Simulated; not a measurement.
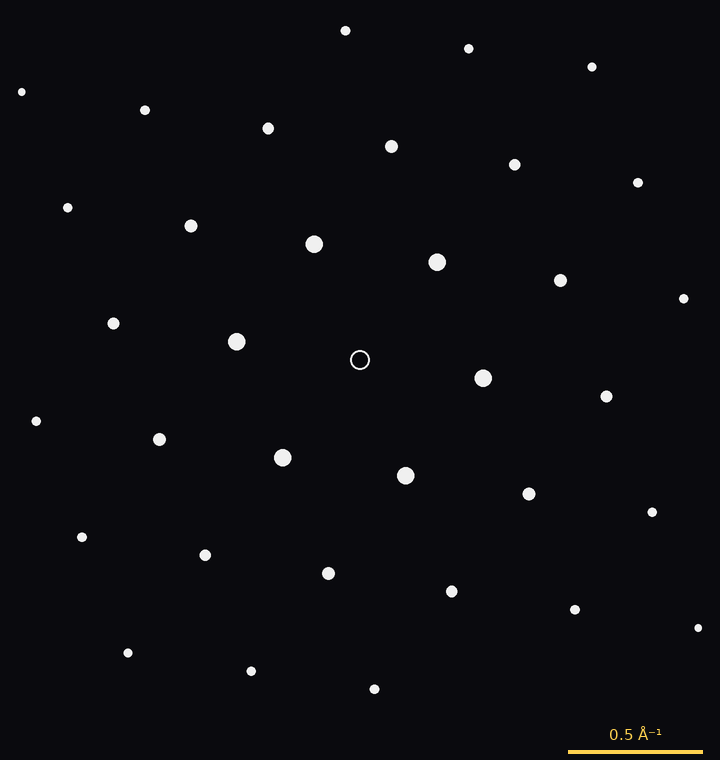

Simulated selected-area electron diffraction pattern (100 kV, kinematic approximation, thin crystal, B = 0.5 Å² for all atoms).

It belongs to CmAs, space group Fm-3m (No. 225), a = 6.054 Å. Structure: the input geometry of an electronic-structure calculation (not necessarily at equilibrium).

Determine the zone axis from the geometry of the pattern.

Answer. The spots form a hexagonal net with both shortest vectors at d = 2.14 Å, 60.0° apart. They index as -2 2 0 and -2 0 2, so the zone axis is [111] (or an equivalent direction of <111>).

Which reflections of this zone are missing, and why?

Answer. The lattice centring (F) removes all reflections that break h + k = 2n, h + l = 2n.

List the strongest reflections.

Answer. Strongest reflections with d > 0.80 Å, one of each family (|F|² from tabulated Gaussian fits of the electron scattering factors, times a small damping for the curvature of the Ewald sphere):

| hkl | d (Å) | I (strongest = 100) |
| --- | --- | --- |
| 2 0 -2 | 2.141 | 100 |
| 4 -2 -2 | 1.236 | 30 |
| 4 0 -4 | 1.070 | 20 |
| 6 -2 -4 | 0.809 | 8 |

Cost: a run of the PBEsol single point behind this (2 atoms in its input) took 3.5 s on 4 threads (processor not recorded). The command was `dft run input.yaml --threads 4 --pin off --max-ram 4096MiB --backend cpu --events-out ev --progress --plain --runs-dir out`. The program was a development build.
